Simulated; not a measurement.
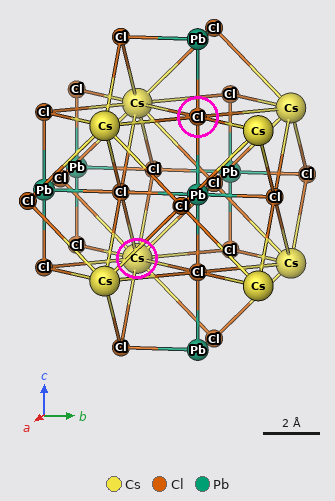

Perfect CsPbCl₃. Style: ball-and-stick. Shown: the atoms within 6.6 Å of one point, slightly off an axis.

These are results of an electronic-structure code, DFT, PBEsol, PAW, plane waves, not measurements. Settings: plane-wave cutoff 420 eV; k-point mesh 1 × 1 × 1; mesh shifted by (0.25, 0.25, 0.25); no spin polarisation. Fermi-Dirac smearing of 0.01 eV. The axes drawn are those of the host's conventional cell.

A chlorine atom is replaced by caesium and a caesium atom is replaced by chlorine, the two sites 6.9 Å apart at the ringed places, in charge state 0. The supercell has 40 sites, and the atoms are relaxed at the host's cell.

**How do the neighbours respond?**

In the host the Cl atom has 2 Pb at 2.81 Å; the Cs atom ends with 7 Cl at 3.44 to 3.62 Å, 2 Pb at 3.77 Å, 2 Cs at 3.89 to 3.91 Å. In the host the Cs atom has 12 Cl at 3.97 Å; the Cl atom ends with 2 Pb at 2.74 Å. Of the host's atoms, a chlorine atom moves furthest from its site, by 1.61 Å. The Cs atom itself moves about 1.05 Å from where it was put, the exact value depending on how a shift of the host is counted. The Cl atom itself moves about 2.64 Å from where it was put, the exact value depending on how a shift of the host is counted.

The relaxed defect, seen from the same direction:

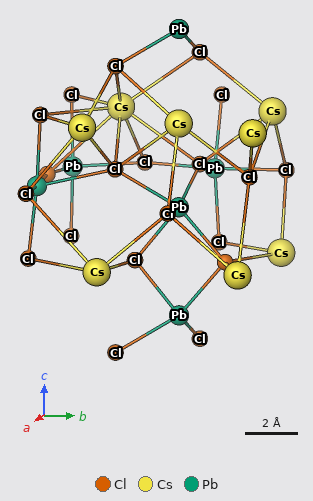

Run time: the PBEsol relaxation behind this (40 atoms in its input) needed 4.5 min of wall time on 7 threads of Arm Neoverse V2. Command: `dft run in.yaml --threads 7 --pin off --max-ram 13300MiB --runs-dir r --events-out ev --progress --plain`. The machine was shared, and the program was a development build.
